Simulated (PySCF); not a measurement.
# C₃H₈BNS: electronic excitations at several levels of theory

How much do the electronic excitations of C₃H₈BNS (`C=CSCBN`) depend on the level of theory, and what does each level cost?

The runs use PySCF 2.14.0, with density-fitted response routines of our own; the level of theory stands in each step. All values are computed, except where a source is named. Atoms count from 0, in the outputs and in this text.

### Step 1. The starting structure

14 atoms, charge 0, multiplicity 1; geometry from: GFN2-xTB. The atoms were then displaced at random by about 0.01 Å, so the start is not that level's minimum.

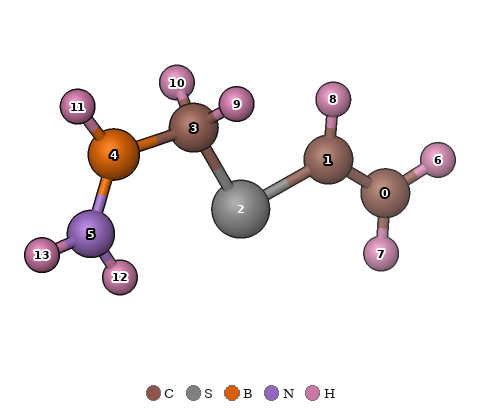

As it starts; carbon brown, sulfur grey, boron orange, nitrogen purple, hydrogen pink, atoms numbered; sticks join atoms by distance.

### Step 2. Relaxing the molecule at PBE0-D3(BJ)/def2-SVP

Job settings and geometry (Å):

```
{"job": {"xc": "PBE0", "basis": "def2-SVP", "d3": "d3bj", "grid": 1, "shake": 0.01, "kind": "geom"}, "charge": 0, "multiplicity": 1}
C      3.108770     0.072430     0.864060
C      2.003030     0.323160     0.127530
S      0.356370    -0.045670     0.643750
C     -0.534650     0.474130    -0.839250
B     -2.152050     0.450210    -0.666370
N     -2.722140     0.149820     0.552350
H      4.078970     0.347790     0.497370
H      3.040490    -0.339900     1.832770
H      2.058800     0.776550    -0.834170
H     -0.229340     1.475330    -1.075980
H     -0.269730    -0.194500    -1.637430
H     -2.821260     0.727860    -1.567090
H     -2.199200    -0.079710     1.358330
H     -3.725220     0.127430     0.736380
```

Run with:

```
> OMP_NUM_THREADS=1 python probes_run.py task.json out
```

One launch serves the whole session: the jobs run in the order shown.

The log of the run:

```text
step   0  E = -596.29638541  max force = 0.036396
step   1  E = -596.30340420  max force = 0.006730
step   2  E = -596.30360081  max force = 0.002778
step   3  E = -596.30371160  max force = 0.002466
step   4  E = -596.30378126  max force = 0.000798
step   5  E = -596.30379444  max force = 0.001390
step   6  E = -596.30383046  max force = 0.000518
step   7  E = -596.30389361  max force = 0.000897
step   8  E = -596.30394883  max force = 0.001142
step   9  E = -596.30397883  max force = 0.000590
step  10  E = -596.30399880  max force = 0.000357
step  11  E = -596.30401859  max force = 0.001036
step  12  E = -596.30404581  max force = 0.001441
step  13  E = -596.30407672  max force = 0.001135
step  14  E = -596.30409545  max force = 0.000408
step  15  E = -596.30410715  max force = 0.000331
optimisation converged
```

It took 94 s on 1 thread of Arm Neoverse V2, shared host; peak memory 0.54 GiB.

Relaxation path:

| step | energy from step 0 (eV) | largest force component (eV/Å) |
| --- | --- | --- |
| 0 | 0.0000 | 1.8716 |
| 1 | -0.1910 | 0.3461 |
| 2 | -0.1963 | 0.1429 |
| 3 | -0.1994 | 0.1268 |
| 4 | -0.2013 | 0.0410 |
| 5 | -0.2016 | 0.0715 |
| 6 | -0.2026 | 0.0266 |
| 7 | -0.2043 | 0.0461 |
| 8 | -0.2058 | 0.0587 |
| 9 | -0.2066 | 0.0303 |
| 10 | -0.2072 | 0.0184 |
| 11 | -0.2077 | 0.0533 |
| 12 | -0.2085 | 0.0741 |
| 13 | -0.2093 | 0.0584 |
| 14 | -0.2098 | 0.0210 |
| 15 | -0.2101 | 0.0170 |

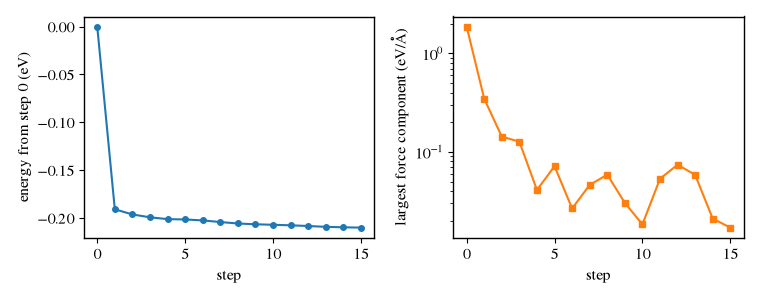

Energy and force, step by step.

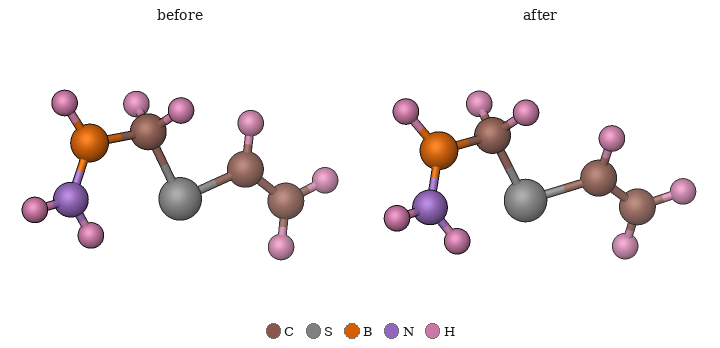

The geometry before (left) and after (right).

Distances of close pairs at the start and the end, largest changes first:

| bond | before (Å) | after (Å) | change (Å) |
| --- | --- | --- | --- |
| B4–H11 | 1.156 | 1.212 | +0.056 |
| C3–B4 | 1.627 | 1.585 | -0.042 |
| C0–H7 | 1.055 | 1.093 | +0.038 |
| C3–H9 | 1.073 | 1.105 | +0.032 |
| C1–H8 | 1.065 | 1.096 | +0.032 |
| N5–H12 | 0.988 | 1.015 | +0.027 |
| C3–H10 | 1.074 | 1.102 | +0.027 |
| C0–H6 | 1.073 | 1.092 | +0.019 |

The end geometry stands in the next job.

| at the end point | value |
| --- | --- |
| point group (found at 0.08 Å tolerance) | C1 |
| rotational constants (GHz, main isotopes) | 9.342, 1.312, 1.208 |
| dipole moment (D) | 1.39 |

### Step 3. TDDFT and polarisability: LDA/def2-SVPD

Job settings and geometry (Å):

```
{"job": {"kind": "uv", "xc": "LDA", "basis": "def2-SVPD", "ip": true}, "charge": 0, "multiplicity": 1}
C      3.065395     0.135503     0.869543
C      1.941549     0.457175     0.221118
S      0.394056    -0.322627     0.473347
C     -0.566397     0.243240    -0.955331
B     -2.123086     0.305468    -0.665747
N     -2.620735     0.285276     0.628027
H      3.981991     0.703727     0.696982
H      3.105951    -0.687454     1.588330
H      1.930276     1.280136    -0.503305
H     -0.251746     1.270221    -1.216674
H     -0.350168    -0.382155    -1.836205
H     -2.896696     0.409423    -1.593039
H     -2.008174     0.221692     1.435139
H     -3.605005     0.350077     0.848748
```

Level: TDDFT LDA/def2-SVPD, vertical, gas phase, core orbitals frozen in the response.

The log of the run:

```text
coarse grid: 11992 points
cycle   1  E = -593.3008693963  dE =  3.487e-01  |g| = 5.974e-01  |ddm| = 5.857e+00
cycle   2  E = -593.1443337837  dE =  1.565e-01  |g| = 9.786e-01  |ddm| = 2.033e+00
cycle   3  E = -593.3901805402  dE = -2.458e-01  |g| = 1.667e-01  |ddm| = 1.321e+00
cycle   4  E = -593.3975666247  dE = -7.386e-03  |g| = 6.020e-02  |ddm| = 2.940e-01
cycle   5  E = -593.3983303877  dE = -7.638e-04  |g| = 3.172e-02  |ddm| = 1.042e-01
cycle   6  E = -593.3985882888  dE = -2.579e-04  |g| = 6.994e-03  |ddm| = 4.500e-02
cycle   7  E = -593.3985997097  dE = -1.142e-05  |g| = 2.748e-03  |ddm| = 1.190e-02
cycle   8  E = -593.3986016999  dE = -1.990e-06  |g| = 4.016e-04  |ddm| = 4.355e-03
final grid: 110552 points
cycle   9  E = -593.4900088626  dE = -4.349e-05  |g| = 4.436e-03  |ddm| = 1.130e-01
cycle  10  E = -593.4899987034  dE =  1.016e-05  |g| = 7.963e-03  |ddm| = 1.331e-02
cycle  11  E = -593.4900133347  dE = -1.463e-05  |g| = 1.122e-03  |ddm| = 7.992e-03
cycle  12  E = -593.4900136389  dE = -3.042e-07  |g| = 3.047e-04  |ddm| = 1.577e-03
cycle  13  E = -593.4900136589  dE = -2.000e-08  |g| = 1.232e-04  |ddm| = 5.336e-04
cycle  14  E = -593.4900136630  dE = -4.152e-09  |g| = 2.912e-05  |ddm| = 2.283e-04
cycle  15  E = -593.4900136632  dE = -1.512e-10  |g| = 1.834e-05  |ddm| = 5.496e-05
converged SCF energy = -593.4900136632

Static polarisability (au): isotropic 89.279, principal 63.449 78.102 126.285

Singlet excitations
state   eV       nm        f      main configurations
  1   4.2558    291.3   0.00101   H->L+1 0.78, H->L 0.21
  2   4.8487    255.7   0.11779   H->L+2 0.41, H->L 0.40, H->L+1 0.12
  3   4.9873    248.6   0.07926   H->L+2 0.53, H->L 0.29
  4   5.1282    241.8   0.00174   H->L+3 0.94
  5   5.5591    223.0   0.02008   H->L+4 0.95
  6   5.9978    206.7   0.00477   H->L+5 0.98
  7   6.1104    202.9   0.01736   H->L+6 0.89
  8   6.3430    195.5   0.00178   H-2->L 0.47, H-1->L 0.43
  9   6.4490    192.3   0.01664   H->L+7 0.74, H->L+8 0.14
 10   6.5334    189.8   0.05262   H-2->L 0.35, H-1->L 0.31, H-4->L 0.13

Triplet excitations (Tamm-Dancoff, eV): 3.6632 4.1919 4.7865 4.9721
Vertical ionisation energy (delta-SCF) = 8.1888 eV
```

Wall time 35 s (1 thread of Arm Neoverse V2, shared host); peak memory 0.57 GiB.

The orbitals next to the gap, with their largest atomic shares:

| orbital | eV | atoms |
| --- | --- | --- |
| HOMO−3 | -7.74 | S2 36 %, C3 15 %, C1 14 % |
| HOMO−2 | -7.51 | N5 26 %, B4 18 %, S2 14 % |
| HOMO−1 | -7.46 | N5 38 %, B4 12 %, C1 11 % |
| HOMO | -5.20 | S2 47 %, C0 21 %, C1 14 % |
| LUMO | -1.18 | C1 30 %, C0 28 %, S2 12 % |
| LUMO+1 | -0.96 | B4 36 %, N5 19 %, C3 11 % |
| LUMO+2 | -0.33 | S2 31 %, B4 23 %, C3 9 % |

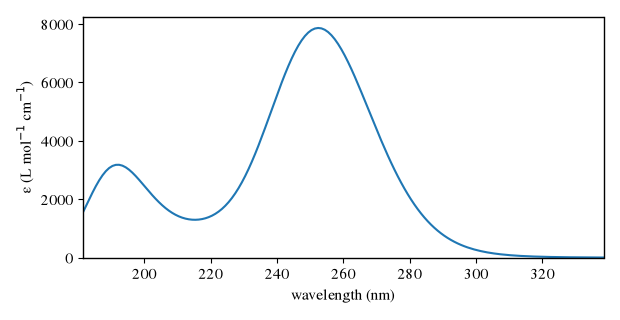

Absorption spectrum: each of the 10 states is a Gaussian band of 0.4 eV half-width at 1/e. Beyond the last state computed it falls off for lack of states.

Further results of this job:

| property | computed |
| --- | --- |
| dipole moment (D) | 1.31 |
| polarisability (Å³) | 13.23 |
| HOMO–LUMO gap (eV) | 4.02 |
| −ε(HOMO) (eV) | 5.20 |

### Step 4. Ultraviolet spectrum: PBE/def2-SVPD

Settings changed since step 3:

```diff
@@ -1,2 +1,2 @@
-{"job": {"kind": "uv", "xc": "LDA", "basis": "def2-SVPD", "ip": true}, "charge": 0, "multiplicity": 1}
+{"job": {"kind": "uv", "xc": "PBE", "basis": "def2-SVPD", "ip": true}, "charge": 0, "multiplicity": 1}
 C      3.065395     0.135503     0.869543
```

With the program's defaults for keys left out, this is: TDDFT PBE/def2-SVPD, vertical, gas phase, core orbitals frozen in the response.

The log of the run:

```text
coarse grid: 11992 points
cycle   1  E = -596.0806934236  dE =  3.581e-01  |g| = 5.781e-01  |ddm| = 5.834e+00
cycle   2  E = -595.9388593392  dE =  1.418e-01  |g| = 9.339e-01  |ddm| = 2.047e+00
cycle   3  E = -596.1647451061  dE = -2.259e-01  |g| = 1.590e-01  |ddm| = 1.321e+00
cycle   4  E = -596.1715838885  dE = -6.839e-03  |g| = 5.610e-02  |ddm| = 2.804e-01
cycle   5  E = -596.1722599900  dE = -6.761e-04  |g| = 2.870e-02  |ddm| = 9.793e-02
cycle   6  E = -596.1724703414  dE = -2.104e-04  |g| = 6.659e-03  |ddm| = 4.157e-02
cycle   7  E = -596.1724805118  dE = -1.017e-05  |g| = 2.557e-03  |ddm| = 1.150e-02
cycle   8  E = -596.1724822862  dE = -1.774e-06  |g| = 3.547e-04  |ddm| = 4.257e-03
final grid: 110552 points
cycle   9  E = -596.2529962269  dE = -1.510e-05  |g| = 1.533e-02  |ddm| = 1.341e-01
cycle  10  E = -596.2528550213  dE =  1.412e-04  |g| = 2.772e-02  |ddm| = 5.189e-02
cycle  11  E = -596.2530534090  dE = -1.984e-04  |g| = 3.076e-03  |ddm| = 3.565e-02
cycle  12  E = -596.2530562126  dE = -2.804e-06  |g| = 7.646e-04  |ddm| = 4.476e-03
cycle  13  E = -596.2530563608  dE = -1.482e-07  |g| = 2.557e-04  |ddm| = 1.369e-03
cycle  14  E = -596.2530563769  dE = -1.612e-08  |g| = 9.625e-05  |ddm| = 4.421e-04
cycle  15  E = -596.2530563794  dE = -2.536e-09  |g| = 1.490e-05  |ddm| = 1.516e-04
cycle  16  E = -596.2530563795  dE = -4.991e-11  |g| = 4.864e-06  |ddm| = 3.250e-05
converged SCF energy = -596.2530563795

Static polarisability (au): isotropic 88.099, principal 62.656 77.168 124.475

Singlet excitations
state   eV       nm        f      main configurations
  1   4.3536    284.8   0.00089   H->L+1 0.79, H->L 0.20
  2   4.8196    257.2   0.04927   H->L+2 0.75, H->L 0.17
  3   5.0070    247.6   0.14166   H->L 0.51, H->L+2 0.23, H->L+1 0.14
  4   5.1200    242.2   0.00036   H->L+3 0.98
  5   5.4861    226.0   0.02744   H->L+4 0.93
  6   5.9128    209.7   0.00392   H->L+5 0.99
  7   6.0172    206.0   0.01894   H->L+6 0.96
  8   6.3626    194.9   0.01543   H->L+7 0.78, H->L+8 0.16
  9   6.3884    194.1   0.00297   H-1->L 0.72, H-2->L 0.17
 10   6.5487    189.3   0.00104   H->L+8 0.72, H->L+7 0.12, H->L+9 0.10

Triplet excitations (Tamm-Dancoff, eV): 3.5764 4.2761 4.7238 4.9169
Vertical ionisation energy (delta-SCF) = 7.9873 eV
```

Run time: 52 s. Hardware: 1 thread of Arm Neoverse V2, shared host; peak memory 0.65 GiB.

Key values: HOMO -5.06 eV, LUMO -0.96 eV; lowest singlet 4.35 eV.

### Step 5. TDDFT and polarisability: B3LYP/def2-SVPD

Settings changed since step 4:

```diff
@@ -1,2 +1,2 @@
-{"job": {"kind": "uv", "xc": "PBE", "basis": "def2-SVPD", "ip": true}, "charge": 0, "multiplicity": 1}
+{"job": {"kind": "uv", "xc": "B3LYP", "basis": "def2-SVPD", "ip": true}, "charge": 0, "multiplicity": 1}
 C      3.065395     0.135503     0.869543
```

Level: TDDFT B3LYP/def2-SVPD, vertical, gas phase, core orbitals frozen in the response.

The log of the run:

```text
coarse grid: 11992 points
cycle   1  E = -596.5964701091  dE =  4.416e-01  |g| = 4.631e-01  |ddm| = 5.673e+00
cycle   2  E = -596.5649065637  dE =  3.156e-02  |g| = 5.957e-01  |ddm| = 1.376e+00
cycle   3  E = -596.6507836089  dE = -8.588e-02  |g| = 8.940e-02  |ddm| = 7.347e-01
cycle   4  E = -596.6527244362  dE = -1.941e-03  |g| = 3.129e-02  |ddm| = 1.554e-01
cycle   5  E = -596.6529491447  dE = -2.247e-04  |g| = 1.282e-02  |ddm| = 5.194e-02
cycle   6  E = -596.6529899500  dE = -4.081e-05  |g| = 2.997e-03  |ddm| = 2.023e-02
cycle   7  E = -596.6529921090  dE = -2.159e-06  |g| = 9.148e-04  |ddm| = 4.937e-03
final grid: 110552 points
cycle   8  E = -596.7221985691  dE = -3.380e-05  |g| = 5.500e-03  |ddm| = 1.074e-01
cycle   9  E = -596.7221923039  dE =  6.265e-06  |g| = 7.450e-03  |ddm| = 1.656e-02
cycle  10  E = -596.7222062114  dE = -1.391e-05  |g| = 6.387e-04  |ddm| = 8.965e-03
cycle  11  E = -596.7222063147  dE = -1.033e-07  |g| = 2.093e-04  |ddm| = 1.105e-03
cycle  12  E = -596.7222063239  dE = -9.152e-09  |g| = 9.590e-05  |ddm| = 3.784e-04
cycle  13  E = -596.7222063263  dE = -2.447e-09  |g| = 1.837e-05  |ddm| = 1.690e-04
cycle  14  E = -596.7222063264  dE = -7.640e-11  |g| = 7.669e-06  |ddm| = 3.136e-05
converged SCF energy = -596.7222063264

Static polarisability (au): isotropic 85.645, principal 61.411 75.262 120.261

Singlet excitations
state   eV       nm        f      main configurations
  1   5.0483    245.6   0.01681   H->L+1 0.51, H->L 0.40
  2   5.2111    237.9   0.06443   H->L+1 0.37, H->L+2 0.26, H->L 0.15
  3   5.3259    232.8   0.14190   H->L 0.38, H->L+3 0.26, H->L+2 0.21
  4   5.4717    226.6   0.00530   H->L+3 0.45, H->L+2 0.44, H->L+4 0.09
  5   5.8547    211.8   0.02822   H->L+4 0.84, H->L+3 0.10
  6   6.3116    196.4   0.00885   H->L+5 0.73, H->L+6 0.20
  7   6.4112    193.4   0.01564   H->L+6 0.71, H->L+5 0.17
  8   6.6708    185.9   0.02325   H->L+7 0.88
  9   6.8921    179.9   0.00197   H->L+8 0.82, H->L+9 0.12
 10   7.0873    174.9   0.00010   H->L+9 0.74, H->L+8 0.14

Triplet excitations (Tamm-Dancoff, eV): 3.6707 4.8984 5.0400 5.3812
Vertical ionisation energy (delta-SCF) = 8.0830 eV
```

Run time: 53 s. Hardware: 1 thread of Arm Neoverse V2, shared host; peak memory 0.82 GiB.

In short: HOMO -5.91 eV, LUMO -0.23 eV; lowest singlet 5.05 eV.

### Step 6. Ultraviolet spectrum: PBE0/def2-SVPD

Settings changed since step 5:

```diff
@@ -1,2 +1,2 @@
-{"job": {"kind": "uv", "xc": "B3LYP", "basis": "def2-SVPD", "ip": true}, "charge": 0, "multiplicity": 1}
+{"job": {"kind": "uv", "xc": "PBE0", "basis": "def2-SVPD", "ip": true}, "charge": 0, "multiplicity": 1}
 C      3.065395     0.135503     0.869543
```

With the program's defaults for keys left out, this is: TDDFT PBE0/def2-SVPD, vertical, gas phase, core orbitals frozen in the response.

The log of the run:

```text
coarse grid: 11992 points
cycle   1  E = -596.2089918324  dE =  4.629e-01  |g| = 4.043e-01  |ddm| = 5.338e+00
cycle   2  E = -596.1984512558  dE =  1.054e-02  |g| = 4.697e-01  |ddm| = 1.150e+00
cycle   3  E = -596.2511213578  dE = -5.267e-02  |g| = 7.673e-02  |ddm| = 5.859e-01
cycle   4  E = -596.2525335470  dE = -1.412e-03  |g| = 2.802e-02  |ddm| = 1.344e-01
cycle   5  E = -596.2527210867  dE = -1.875e-04  |g| = 1.022e-02  |ddm| = 4.666e-02
cycle   6  E = -596.2527467493  dE = -2.566e-05  |g| = 2.189e-03  |ddm| = 1.651e-02
cycle   7  E = -596.2527478952  dE = -1.146e-06  |g| = 6.616e-04  |ddm| = 3.831e-03
final grid: 110552 points
cycle   8  E = -596.3129699335  dE = -2.276e-05  |g| = 9.239e-03  |ddm| = 9.348e-02
cycle   9  E = -596.3129562832  dE =  1.365e-05  |g| = 1.173e-02  |ddm| = 2.832e-02
cycle  10  E = -596.3129920288  dE = -3.575e-05  |g| = 6.966e-04  |ddm| = 1.595e-02
cycle  11  E = -596.3129921536  dE = -1.248e-07  |g| = 2.349e-04  |ddm| = 1.173e-03
cycle  12  E = -596.3129921661  dE = -1.254e-08  |g| = 8.884e-05  |ddm| = 4.262e-04
cycle  13  E = -596.3129921683  dE = -2.171e-09  |g| = 1.821e-05  |ddm| = 1.916e-04
cycle  14  E = -596.3129921683  dE = -6.912e-11  |g| = 8.920e-06  |ddm| = 3.472e-05
converged SCF energy = -596.3129921683

Static polarisability (au): isotropic 84.713, principal 60.756 74.408 118.976

Singlet excitations
state   eV       nm        f      main configurations
  1   5.2301    237.1   0.04558   H->L 0.55, H->L+1 0.28
  2   5.4012    229.5   0.04434   H->L+1 0.53, H->L+3 0.20, H->L+2 0.17
  3   5.4749    226.5   0.15437   H->L 0.36, H->L+3 0.25, H->L+2 0.17
  4   5.7127    217.0   0.00160   H->L+2 0.53, H->L+3 0.37
  5   6.1176    202.7   0.02366   H->L+4 0.84, H->L+3 0.10
  6   6.5731    188.6   0.01288   H->L+5 0.58, H->L+6 0.32
  7   6.6767    185.7   0.01057   H->L+6 0.54, H->L+5 0.26, H->L+7 0.12
  8   6.9123    179.4   0.02408   H->L+7 0.77, H->L+6 0.09
  9   7.1206    174.1   0.00472   H->L+8 0.73, H->L+9 0.12
 10   7.3498    168.7   0.00856   H->L+9 0.45, H-3->L 0.15, H->L+8 0.15

Triplet excitations (Tamm-Dancoff, eV): 3.6396 5.0075 5.2119 5.6161
Vertical ionisation energy (delta-SCF) = 8.0736 eV
```

It took 51 s on 1 thread of Arm Neoverse V2, shared host; peak memory 0.82 GiB.

In short: HOMO -6.12 eV, LUMO -0.01 eV; lowest singlet 5.23 eV.

### Step 7. Ultraviolet spectrum: BHandHLYP/def2-SVPD

Settings changed since step 6:

```diff
@@ -1,2 +1,2 @@
-{"job": {"kind": "uv", "xc": "PBE0", "basis": "def2-SVPD", "ip": true}, "charge": 0, "multiplicity": 1}
+{"job": {"kind": "uv", "xc": "BHandHLYP", "basis": "def2-SVPD", "ip": true}, "charge": 0, "multiplicity": 1}
 C      3.065395     0.135503     0.869543
```

With the program's defaults for keys left out, this is: TDDFT BHandHLYP/def2-SVPD, vertical, gas phase, core orbitals frozen in the response.

The log of the run:

```text
coarse grid: 11992 points
cycle   1  E = -596.4853934760  dE =  6.031e-01  |g| = 3.532e-01  |ddm| = 5.147e+00
cycle   2  E = -596.5048800628  dE = -1.949e-02  |g| = 2.799e-01  |ddm| = 9.328e-01
cycle   3  E = -596.5222050715  dE = -1.733e-02  |g| = 6.289e-02  |ddm| = 3.876e-01
cycle   4  E = -596.5231381395  dE = -9.331e-04  |g| = 2.301e-02  |ddm| = 1.002e-01
cycle   5  E = -596.5232803374  dE = -1.422e-04  |g| = 4.593e-03  |ddm| = 4.415e-02
cycle   6  E = -596.5232855524  dE = -5.215e-06  |g| = 1.900e-03  |ddm| = 9.179e-03
final grid: 110552 points
cycle   7  E = -596.5683141680  dE = -1.575e-05  |g| = 3.733e-03  |ddm| = 6.249e-02
cycle   8  E = -596.5683137608  dE =  4.072e-07  |g| = 4.065e-03  |ddm| = 1.077e-02
cycle   9  E = -596.5683175911  dE = -3.830e-06  |g| = 2.998e-04  |ddm| = 4.541e-03
cycle  10  E = -596.5683176125  dE = -2.142e-08  |g| = 1.444e-04  |ddm| = 6.114e-04
cycle  11  E = -596.5683176183  dE = -5.823e-09  |g| = 3.417e-05  |ddm| = 2.897e-04
cycle  12  E = -596.5683176187  dE = -3.392e-10  |g| = 9.959e-06  |ddm| = 6.676e-05
converged SCF energy = -596.5683176187

Static polarisability (au): isotropic 82.577, principal 59.614 72.608 115.510

Singlet excitations
state   eV       nm        f      main configurations
  1   5.5522    223.3   0.04385   H->L+3 0.23, H->L+1 0.22, H->L+2 0.22
  2   5.7346    216.2   0.18947   H->L+1 0.66, H->L 0.13, H->L+2 0.08
  3   5.8919    210.4   0.04944   H->L 0.64, H->L+2 0.12, H->L+4 0.09
  4   6.2990    196.8   0.00405   H->L+2 0.45, H->L+3 0.30, H->L+4 0.16
  5   6.4390    192.6   0.02929   H->L+4 0.44, H->L+3 0.32, H->L+5 0.14
  6   6.8984    179.7   0.02835   H->L+5 0.74, H->L+4 0.09
  7   7.0486    175.9   0.01747   H->L+7 0.49, H->L+6 0.09, H->L 0.09
  8   7.2341    171.4   0.01967   H->L+6 0.47, H->L+9 0.18, H->L+7 0.17
  9   7.4779    165.8   0.00620   H->L+9 0.30, H->L+8 0.29, H->L+6 0.16
 10   7.7814    159.3   0.00181   H->L+8 0.46, H->L+9 0.18

Triplet excitations (Tamm-Dancoff, eV): 3.6719 5.2316 5.7147 5.9988
Vertical ionisation energy (delta-SCF) = 7.9927 eV
```

It took 50 s on 1 thread of Arm Neoverse V2, shared host; peak memory 0.82 GiB.

In short: HOMO -7.05 eV, LUMO 0.85 eV; lowest singlet 5.55 eV.

[end of part 1 of 2]
